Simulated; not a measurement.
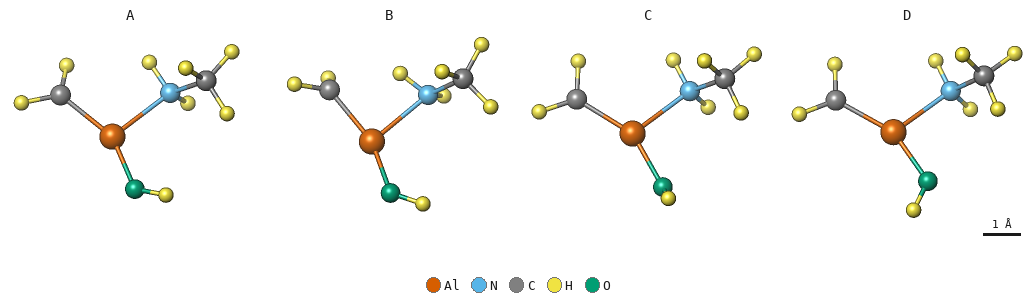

4 geometries from one relaxation of C2H8AlNO (started from a transition state, displaced along its imaginary mode), in shuffled order. A ball-and-stick model, seen at a tilt.

All numbers below come from RKS PBE0-D4/def2-TZVP. Set-up: force threshold 0.005 eV/Å; at most 200 steps.

> Order the frames from highest to lowest energy.

B, A, C, D. They are steps 0, 4, 11, 27, at +68.5 kJ/mol, +19.7 kJ/mol, +8.92 kJ/mol relative to the last. After 25 accepted moves (27 points after the start) the energy has fallen by 68.5 kJ/mol. Largest force component: 3.4 eV/Å at the start, 0.0031 eV/Å at the end. The line search rejected the trial steps at points 9, 20 of the run, counted from 0. The atom that moves furthest after the best rigid fit is an H atom (0.90 Å). By element the largest moves are H 0.90 Å, O 0.65 Å, C 0.43 Å, Al 0.27 Å, N 0.17 Å. Near-neighbour distances that change, for instance: H–N 0.950 → 1.017 Å, Al–N 2.037 → 1.998 Å, Al–C 1.827 → 1.794 Å, Al–O 1.693 → 1.716 Å. Among the angles between lasting bonds that change: Al–N–H 77.3° → 105.7°, N–Al–C 87.6° → 111.7°, N–Al–O 113.9° → 96.2°.

Run time: the PBE0-D4/def2-TZVP run behind this (13 atoms in its input) took 55 s of wall time on 8 threads of virtual AMD Turin. Command: `dft run in.yaml --threads 8 --pin off --events-out ev --progress --plain --max-ram 19148MiB`. The host was shared with other jobs. The program was a development build.
